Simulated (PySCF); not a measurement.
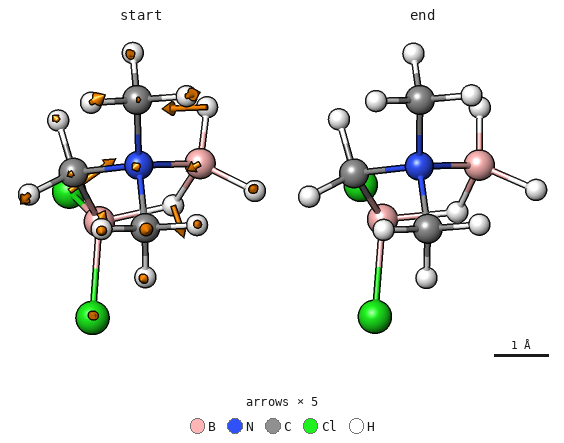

The structure of C₃H₁₁B₂Cl₂N before (left) and after (right) a relaxation, at one scale. The orange arrows give the displacements, magnified 5 times.

A ball-and-stick model, seen from a free direction.

The start comes from GFN2-xTB. Its atoms were then displaced at random by about 0.01 Å.

Method: PySCF 2.14.0, density-fitted response routines, PBE0-D3(BJ)/def2-SVP geometry optimisation, gas phase. 

> Describe what moved and what it gained.

After 12 geometry steps the energy has fallen by 0.194 eV. A Cl atom moves most after the best rigid fit: 0.22 Å. Largest moves by element: Cl 0.22 Å, H 0.20 Å, C 0.07 Å, B 0.06 Å, N 0.04 Å. Near-neighbour distances that change, for instance: B–H 1.159 → 1.210 Å, B–C 1.645 → 1.614 Å, C–H 1.071 → 1.098 Å, C–N 1.450 → 1.477 Å. Among the angles between lasting bonds that change: B–H–B 124.5° → 115.0°, C–B–H 95.9° → 102.7°, Cl–B–H 105.8° → 99.7°. Cost: 9 min on 1 thread of Intel(R) Xeon(R) Processor @ 2.50GHz (shared host).
